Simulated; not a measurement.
# Simulated STM of Pt(111)-(2x2)-Sn, hcp site, part 3 of 3

What would an STM show on Pt(111)-(2x2)-Sn, hcp site at several biases?

Plane-wave DFT, PBE-D3(BJ), built-in PAW (the session's first sound run).

So far, work function, upper face (eV): step 2 (relaxation) 4.26; step 3 (images and spectra) 4.29.

### Step 4. Another functional: hamiltonian.xc = "lda"

This step: plane-wave DFT, LDA, built-in PAW; Tersoff-Hamann images, but for the change named below.

The geometry is kept and the functional is LDA; other changes against the main runs: but for the change named below files and no dispersion term, which doesn't act on the electrons.

The input, input.yaml:

```yaml
crystal:
  lattice:
    - [5.5437171645, 0.0, 0.0]
    - [2.7718585823, 4.8009998959, 0.0]
    - [0.0, 0.0, 26.0926661593]
  atoms:
    - { symbol: Pt, position: [0.0, 0.0, 0.325762034] }
    - { symbol: Pt, position: [0.0, 0.5, 0.325762034] }
    - { symbol: Pt, position: [0.5, 0.0, 0.325762034] }
    - { symbol: Pt, position: [0.5, 0.5, 0.325762034] }
    - { symbol: Pt, position: [0.1666666667, 0.1666666667, 0.4124995502] }
    - { symbol: Pt, position: [0.1666666667, 0.6666666667, 0.4124995502] }
    - { symbol: Pt, position: [0.6666666667, 0.1666666667, 0.4124995502] }
    - { symbol: Pt, position: [0.6666666667, 0.6666666667, 0.4124995502] }
    - { symbol: Pt, position: [0.3333333333, 0.3333333333, 0.5001069873] }
    - { symbol: Pt, position: [0.3335301431, 0.8332349285, 0.4997162332] }
    - { symbol: Pt, position: [0.8332349285, 0.3335301431, 0.4997162332] }
    - { symbol: Pt, position: [0.8332349285, 0.8332349285, 0.4997162332] }
    - { symbol: Pt, position: [0.0, 0.0, 0.5877267459] }
    - { symbol: Pt, position: [-0.0065429996, 0.5032714998, 0.5899451652] }
    - { symbol: Pt, position: [0.5032714998, -0.0065429996, 0.5899451652] }
    - { symbol: Pt, position: [0.5032714998, 0.5032714998, 0.5899451652] }
    - { symbol: Sn, position: [0.3333333333, 0.3333333333, 0.6704935543] }
kpoints:
  mp_grid: { grid: [12, 12, 1] }
hamiltonian:
  xc: lda
scf:
  occupations: { method: fermi_dirac, width: 0.05 }
  convergence: { dr2_threshold: 1.0e-09 }
  n_extra_bands: 33
efield:
  axis: 3
  dipole_correction: true
  ramp_position: 0.97
  ramp_width: 0.06
output:
  band_densities: [{ e_range: [-0.7, 0] }, { e_range: [0, 0.7] }]
  write_potential: true
  write_density: true
  volumetric_format: npy
```

On the command line:

```console
> dft run input.yaml --threads 8 --pin off --max-ram 12288MiB --backend cpu --events-out ev --progress --plain --runs-dir out
```

Numbers of over 12 decimals in the logs are rounded to 6 here.

The log of the run:

```text
[...]
Crystal: 17 atoms, lattice volume = 694.466 Å³
Basis set: ecut = 420 eV, 13611 PW (Γ)
Bands: 184, of which v1, the nominal top of the filled ones, is band 151 counted from 1 (150 counted from 0)
Symmetry: 6 space group operations
[...]
k-points: 19 of 144 (time reversal used)
[...]
SCF iter   1: F=—  HF=-201794.432956 eV  |F-HF|=—  |Δ(HF+E_count)|=         —  Δρ=7.27e-3  dr2=1.96e0  ethr=1.77e-3  p=0.205 e·Å  D=5.34e-2 V/Å  ΔV_dip=-1.39 eV  dr2_dipole=1.65e-1  V_vac-E_F(+/−)=4.21/5.60 eV  ⟨swp⟩=7.9  Hψ=14706  notcnv=0  defer=303
[...]
SCF iter  15: F=-201794.358959 eV  HF=-201794.358959 eV  |F-HF|=4.07e-10  |Δ(HF+E_count)|=  5.82e-11  Δρ=1.43e-7  dr2=3.41e-10  ethr=1.00e-12  p=0.224 e·Å  D=5.83e-2 V/Å  ΔV_dip=-1.52 eV  dr2_dipole=2.89e-13  V_vac-E_F(+/−)=4.54/6.06 eV  ⟨swp⟩=2.0  Hψ=6161  notcnv=0
SCF 1 converged in 15 iterations: F = -201794.358959 eV  dr2 = 3.41e-10
[...]
SCF converged after 15 iterations
Free energy (F): -201794.358959 eV
[...]
Internal energy: -201794.109779 eV  (E = F + TS)
E sigma→0 (E₀):  -201794.234369 eV
Entropy (-TS):   -0.249180 eV (-14.658 meV/atom)
Fermi energy:    5.111622 eV
Dipole field:    D = 0.058333 V/Å  (p = 0.223873 e·Å, saw-weighted, corrected)
Work function:   Φ+ = 4.5417 eV   Φ− = 6.0638 eV
[...]
--- Band table (eV; the first three rows and the last of 19) ---
  k-point 0: bands = [... 147 lower, 5.4352, 5.4445, 5.5348, 5.5849, 5.5849, 5.7006, 5.7057, 5.7057, ... 29 higher]
  k-point 1: bands = [... 147 lower, 5.3616, 5.3926, 5.4035, 5.4876, 5.5001, 5.5191, 5.5431, 5.6271, ... 29 higher]
  k-point 2: bands = [... 147 lower, 5.1637, 5.1745, 5.2025, 5.2939, 5.3717, 5.3943, 5.4301, 5.4445, ... 29 higher]
  k-point 18: bands = [... 147 lower, 4.6809, 4.6847, 4.7036, 4.7187, 4.7907, 4.8269, 4.8343, 4.8426, ... 29 higher]
--- Band densities, each state counted as filled ---
  window                                       electrons  max residual (eV)  cut levels
  e_range: [-0.7, 0]                           19.027778             3.5e-6           0
  e_range: [0, 0.7]                            10.861111             2.9e-4           0
```

Wall time 58 s (8 threads of Arm Neoverse V2, shared host); peak memory 5.7 GiB.

This step gave:

```yaml
energy_at_zero_smearing: -201794.2344 eV
work_function_upper_face: 4.542 eV
work_function_lower_face: 6.064 eV
dipole_along_the_normal: 0.2239 e·Å
decay_constant_at_minus_0p7_v: 1.190 Å⁻¹
decay_constant_at_plus_0p7_v: 1.120 Å⁻¹
step_between_the_vacuum_levels: -1.522 eV
```

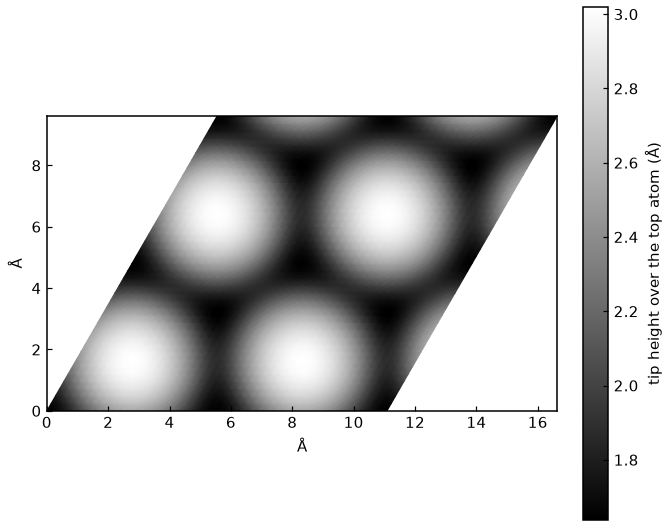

Tip height over the top atom over a1 and a2. Constant current at the density 3.059e-04 e/Å^3, sample bias +0.7 V. The cell is repeated, with its origin at the lower left corner.

The work function comes to 4.54 eV, +0.25 eV from the first level.

### Step 5. Another functional: hamiltonian.xc = "rpbe"

This step: plane-wave DFT, RPBE, built-in PAW; Tersoff-Hamann images, but for the change named below.

The geometry is kept and the functional is RPBE; other changes against the main runs: but for the change named below files and no dispersion term, which doesn't act on the electrons.

input.yaml, as its differences from that of step 4:

```diff
@@ -26,3 +26,3 @@
 hamiltonian:
-  xc: lda
+  xc: rpbe
 scf:
```

The log of the run:

```text
[...]
Crystal: 17 atoms, lattice volume = 694.466 Å³
Basis set: ecut = 420 eV, 13611 PW (Γ)
Bands: 184, of which v1, the nominal top of the filled ones, is band 151 counted from 1 (150 counted from 0)
Symmetry: 6 space group operations
[...]
k-points: 19 of 144 (time reversal used)
[...]
SCF iter   1: F=—  HF=-206618.865732 eV  |F-HF|=—  |Δ(HF+E_count)|=         —  Δρ=6.06e-3  dr2=1.38e0  ethr=1.77e-3  p=0.205 e·Å  D=5.34e-2 V/Å  ΔV_dip=-1.39 eV  dr2_dipole=7.63e-2  V_vac-E_F(+/−)=3.84/5.24 eV  ⟨swp⟩=7.8  Hψ=14142  notcnv=0  defer=292
[...]
SCF iter  15: F=-206618.847573 eV  HF=-206618.847573 eV  |F-HF|=7.86e-10  |Δ(HF+E_count)|=  5.24e-10  Δρ=1.92e-7  dr2=7.60e-10  ethr=1.00e-12  p=0.195 e·Å  D=5.07e-2 V/Å  ΔV_dip=-1.32 eV  dr2_dipole=4.53e-11  V_vac-E_F(+/−)=4.19/5.51 eV  ⟨swp⟩=13.6  Hψ=11583  notcnv=0
SCF 1 converged in 15 iterations: F = -206618.847573 eV  dr2 = 7.60e-10
[...]
SCF converged after 15 iterations
Free energy (F): -206618.847573 eV
[...]
Internal energy: -206618.603974 eV  (E = F + TS)
E sigma→0 (E₀):  -206618.725774 eV
Entropy (-TS):   -0.243598 eV (-14.329 meV/atom)
Fermi energy:    5.567004 eV
Dipole field:    D = 0.050709 V/Å  (p = 0.194614 e·Å, saw-weighted, corrected)
Work function:   Φ+ = 4.1896 eV   Φ− = 5.5127 eV
[...]
--- Band table (eV; the first three rows and the last of 19) ---
  k-point 0: bands = [... 147 lower, 5.8888, 5.9192, 5.9871, 6.0389, 6.0389, 6.1604, 6.1652, 6.1652, ... 29 higher]
  k-point 1: bands = [... 147 lower, 5.8153, 5.8478, 5.8647, 5.9581, 5.9632, 5.9756, 6.0085, 6.0873, ... 29 higher]
  k-point 2: bands = [... 147 lower, 5.6181, 5.6326, 5.6559, 5.7495, 5.8331, 5.8582, 5.8904, 5.9065, ... 29 higher]
  k-point 18: bands = [... 147 lower, 5.1397, 5.1439, 5.1617, 5.1709, 5.2535, 5.2903, 5.2931, 5.3065, ... 29 higher]
--- Band densities, each state counted as filled ---
  window                                       electrons  max residual (eV)  cut levels
  e_range: [-0.7, 0]                           18.986111             3.4e-6           0
  e_range: [0, 0.7]                            10.472222             4.2e-4           0
```

Wall time 58 s (8 threads); peak memory 5.7 GiB.

This step gave:

* energy at zero smearing: -206618.7258 eV
* work function, upper face: 4.190 eV
* work function, lower face: 5.513 eV
* dipole along the normal: 0.1946 e·Å
* decay constant at -0.7 V: 1.122 Å⁻¹
* decay constant at +0.7 V: 1.049 Å⁻¹
* step between the vacuum levels: -1.323 eV

The work function comes to 4.19 eV, -0.10 eV from the first level.

### Step 6. The same run with other settings

This step: plane-wave DFT, PBE-D3(BJ), built-in PAW; Tersoff-Hamann images.

A run with a changed input: it repeats the earlier run that gave the images with kpoints.mp_grid.grid from [12, 12, 1] to [3, 3, 1]; its output block differs too.

input.yaml, as its differences from that of step 5:

```diff
@@ -24,5 +24,6 @@
 kpoints:
-  mp_grid: { grid: [12, 12, 1] }
+  mp_grid: { grid: [3, 3, 1] }
 hamiltonian:
-  xc: rpbe
+  xc: pbe
+  dispersion: d3bj
 scf:
```

The log of the run:

```text
[...]
Crystal: 17 atoms, lattice volume = 694.466 Å³
Basis set: ecut = 420 eV, 13611 PW (Γ)
Bands: 184, of which v1, the nominal top of the filled ones, is band 151 counted from 1 (150 counted from 0)
Symmetry: 6 space group operations
[...]
k-points: 3 of 9 (time reversal used)
[...]
SCF iter   1: F=—  HF=-206400.094751 eV  |F-HF|=—  |Δ(HF+E_count)|=         —  Δρ=7.59e-3  dr2=2.23e0  ethr=1.77e-3  p=0.205 e·Å  D=5.34e-2 V/Å  ΔV_dip=-1.39 eV  dr2_dipole=3.13e-2  V_vac-E_F(+/−)=3.92/5.31 eV  ⟨swp⟩=8.0  Hψ=2328  notcnv=0  defer=39
[...]
SCF iter  17: F=-206399.992502 eV  HF=-206399.992502 eV  |F-HF|=8.15e-10  |Δ(HF+E_count)|=    0.00e0  Δρ=1.36e-7  dr2=4.84e-10  ethr=1.00e-12  p=0.198 e·Å  D=5.16e-2 V/Å  ΔV_dip=-1.35 eV  dr2_dipole=1.45e-10  V_vac-E_F(+/−)=4.31/5.66 eV  ⟨swp⟩=12.3  Hψ=1973  notcnv=0
SCF 1 converged in 17 iterations: F = -206399.992502 eV  dr2 = 4.84e-10
[...]
SCF converged after 17 iterations
Free energy (F): -206399.992502 eV
[...]
Internal energy: -206399.789254 eV  (E = F + TS)
E sigma→0 (E₀):  -206399.890878 eV
Entropy (-TS):   -0.203247 eV (-11.956 meV/atom)
Fermi energy:    5.434204 eV
Dipole field:    D = 0.051620 V/Å  (p = 0.198112 e·Å, saw-weighted, corrected)
Work function:   Φ+ = 4.3144 eV   Φ− = 5.6613 eV
[...]
--- Band table (eV) ---
  k-point 0: bands = [... 147 lower, 5.7504, 5.7990, 5.9737, 6.0230, 6.0230, 6.1562, 6.1868, 6.1907, ... 29 higher]
  k-point 1: bands = [... 147 lower, 5.0900, 5.1088, 5.4019, 5.4115, 5.4330, 5.5176, 5.6958, 5.7391, ... 29 higher]
  k-point 2: bands = [... 147 lower, 5.0590, 5.0663, 5.0755, 5.0817, 5.1203, 5.1630, 5.2042, 5.2077, ... 29 higher]
--- Band densities, each state counted as filled ---
  window                                       electrons  max residual (eV)  cut levels
  e_range: [-0.7, 0]                           21.111111             2.0e-6           0
  e_range: [0, 0.7]                             8.888889             2.0e-5           0
```

Elapsed: 9.3 s, on 8 threads; peak memory 1.9 GiB; 69 s of CPU time.

| quantity | this run | earlier run | difference |
| --- | --- | --- | --- |
| work function, upper face (eV) | 4.314 | 4.287 | 0.027 |
| work function, lower face (eV) | 5.661 | 5.677 | -0.015 |
| dipole along the normal (e·Å) | 0.1981 | 0.2044 | -0.0062 |
| decay constant at -0.7 V (Å⁻¹) | 1.142 | 1.144 | -0.0021 |
| decay constant at +0.7 V (Å⁻¹) | 1.050 | 1.073 | -0.023 |
| corrugation at +0.7 V, setpoint from 2.5 Å (Å) | 1.233 | 1.535 | -0.30 |

What moves beyond 0.01 in its unit (for the dipole 0.5 % and 5e-5 e·Å, for corrugations under 0.1 Å a tenth of their size): corrugation at +0.7 V, setpoint from 2.5 Å (-0.302 Å), dipole along the normal (-0.00625 e·Å), work function, upper face (+0.0272 eV), decay constant at +0.7 V (-0.0225 Å⁻¹) and work function, lower face (-0.0153 eV).

The change shows in the results, which are not taken further.

### Step 7. A changed input: scf.n_extra_bands = 16

Another changed input: it repeats the earlier run that gave the images with scf.n_extra_bands from 33 to 16; its output block differs too.

input.yaml, as its differences from that of step 6:

```diff
@@ -24,3 +24,3 @@
 kpoints:
-  mp_grid: { grid: [3, 3, 1] }
+  mp_grid: { grid: [12, 12, 1] }
 hamiltonian:
@@ -31,3 +31,3 @@
   convergence: { dr2_threshold: 1.0e-09 }
-  n_extra_bands: 33
+  n_extra_bands: 16
 efield:
```

The log of the run:

```text
[...]
Crystal: 17 atoms, lattice volume = 694.466 Å³
Basis set: ecut = 420 eV, 13611 PW (Γ)
Bands: 167, of which v1, the nominal top of the filled ones, is band 151 counted from 1 (150 counted from 0)
Symmetry: 6 space group operations
[...]
k-points: 19 of 144 (time reversal used)
[...]
SCF iter   1: F=—  HF=-206399.258286 eV  |F-HF|=—  |Δ(HF+E_count)|=         —  Δρ=5.99e-3  dr2=1.75e0  ethr=1.77e-3  p=0.205 e·Å  D=5.34e-2 V/Å  ΔV_dip=-1.39 eV  dr2_dipole=1.19e-1  V_vac-E_F(+/−)=3.90/5.29 eV  ⟨swp⟩=7.8  Hψ=13023  notcnv=0  defer=21
[...]
SCF iter  14: F=-206399.221947 eV  HF=-206399.221947 eV  |F-HF|=8.73e-10  |Δ(HF+E_count)|=  7.28e-10  Δρ=2.40e-7  dr2=9.67e-10  ethr=1.00e-12  p=0.204 e·Å  D=5.32e-2 V/Å  ΔV_dip=-1.39 eV  dr2_dipole=1.08e-12  V_vac-E_F(+/−)=4.29/5.68 eV  ⟨swp⟩=11.2  Hψ=8082  notcnv=0
SCF 1 converged in 14 iterations: F = -206399.221947 eV  dr2 = 9.67e-10
[...]
NSCF: frozen V_eff on 19 k-points
efield: sawtooth ramp at fractional position 0.9700 (kept from the solve that this one continues, or follows in the run), width 0.0600; the density the first Hamiltonian is built on has a dipole p = 0.204 e·Å; the dipole correction subtracts the counter field D = 5.32e-2 V/Å, which shifts the + side's vacuum level by -1.39 eV against the − side's; the planar-averaged density in the ramp window peaks in size at 3.1e-6 e/Å³
[...]
SCF converged after 14 iterations
Free energy (F): -206399.221947 eV
[...]
Internal energy: -206398.976909 eV  (E = F + TS)
E sigma→0 (E₀):  -206399.099428 eV
Entropy (-TS):   -0.245038 eV (-14.414 meV/atom)
Fermi energy:    5.451255 eV
Dipole field:    D = 0.053247 V/Å  (p = 0.204356 e·Å, saw-weighted, corrected)
Work function:   Φ+ = 4.2872 eV   Φ− = 5.6766 eV
[...]
--- Band table (eV; the first three rows and the last of 19) ---
  k-point 0: bands = [... 147 lower, 5.7741, 5.7927, 5.8733, 5.9245, 5.9245, 6.0445, 6.0494, 6.0494, ... 12 higher]
  k-point 1: bands = [... 147 lower, 5.7005, 5.7328, 5.7474, 5.8395, 5.8425, 5.8603, 5.8892, 5.9713, ... 12 higher]
  k-point 2: bands = [... 147 lower, 5.5031, 5.5164, 5.5410, 5.6346, 5.7165, 5.7400, 5.7743, 5.7880, ... 12 higher]
  k-point 18: bands = [... 147 lower, 5.0226, 5.0268, 5.0447, 5.0570, 5.1362, 5.1732, 5.1769, 5.1888, ... 12 higher]
--- Band densities, each state counted as filled ---
  window                                       electrons  max residual (eV)  cut levels
  e_range: [-0.7, 0]                           18.902778             5.7e-6           0
  e_range: [0, 0.7]                            10.652778             5.2e-6           0
```

Elapsed: 1.7 min, on 8 threads; peak memory 5.7 GiB.

Numbers from this step:

- energy at zero smearing: -206399.0994 eV
- work function, upper face: 4.287 eV
- work function, lower face: 5.677 eV
- dipole along the normal: 0.2044 e·Å
- decay constant at -0.7 V: 1.144 Å⁻¹
- decay constant at +0.7 V: 1.073 Å⁻¹
- step between the vacuum levels: -1.389 eV

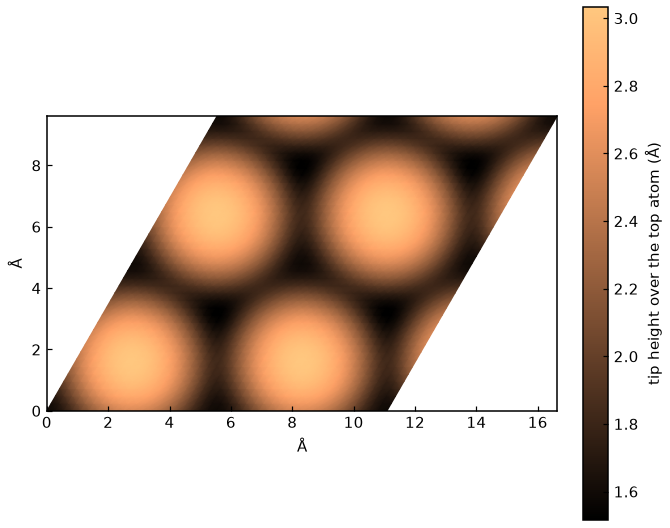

Tip height over the top atom over a1 and a2. Constant current at the density 3.272e-04 e/Å^3, sample bias +0.7 V. The cell is repeated, with its origin at the lower left corner.

| quantity | this run | earlier run | difference |
| --- | --- | --- | --- |
| work function, upper face (eV) | 4.287 | 4.287 | 1.7e-5 |
| work function, lower face (eV) | 5.677 | 5.677 | -1.9e-5 |
| dipole along the normal (e·Å) | 0.2044 | 0.2044 | -5.4e-6 |
| decay constant at -0.7 V (Å⁻¹) | 1.144 | 1.144 | 2.7e-7 |
| decay constant at +0.7 V (Å⁻¹) | 1.073 | 1.073 | 1.0e-6 |
| corrugation at +0.7 V, setpoint from 2.5 Å (Å) | 1.535 | 1.535 | 6.8e-8 |

Nothing in the table moves by 0.01 in its unit (for the dipole 0.5 % and 5e-5 e·Å). The run took 14 SCF cycles against 15.

### Step 8. What came out

```
work function                                                        : 4.29 eV
filled states, sample bias -0.2 V, setpoint the mean density at 4 Å  : corrugation 0.90 Å, highest over Sn
filled states, sample bias -0.7 V, setpoint the mean density at 4 Å  : corrugation 0.90 Å, highest over Sn
filled states, sample bias -1.5 V, setpoint the mean density at 4 Å  : corrugation 0.91 Å, highest over Sn
empty states, sample bias +0.2 V, setpoint the mean density at 2.5 Å : corrugation 1.3 Å, highest over Sn
empty states, sample bias +0.2 V, setpoint the mean density at 4 Å   : corrugation 0.84 Å, highest over Sn
empty states, sample bias +0.7 V, setpoint the mean density at 2.5 Å : corrugation 1.5 Å, highest over Sn
empty states, sample bias +0.7 V, setpoint the mean density at 4 Å   : corrugation 0.71 Å, highest over Sn
empty states, sample bias +1.5 V, setpoint the mean density at 2.5 Å : corrugation 1.5 Å, highest over Sn
empty states, sample bias +1.5 V, setpoint the mean density at 4 Å   : corrugation 0.63 Å, highest over Sn
```

**Reading.** The bright spots lie over Sn in the filled states and over Sn in the empty states, with corrugations from 0.63 to 1.5 Å. Between 3 and 5 Å the density falls as exp(−2κz) with κ from 1.00 to 1.20 Å⁻¹, so the current drops by a factor of 7.4 to 11 per ångström. The Tersoff-Hamann model takes an s-wave tip and leaves out forces between tip and sample. Images nearer than 3 Å are at the edge of what it can describe. The in-plane cell was held at the value typed in, not relaxed. Spin-orbit coupling is left out, which matters for the bands of elements this heavy.

[Logs are printed without paths, hosts, clocks, repeated set-up lines and the standing remarks that a program may print on its own settings, such as how far it seeks lower states.]

[Hosts, paths, dates, database ids (printed as entryN), source tags and the programs' standing remarks are cut or masked in the printed files.]
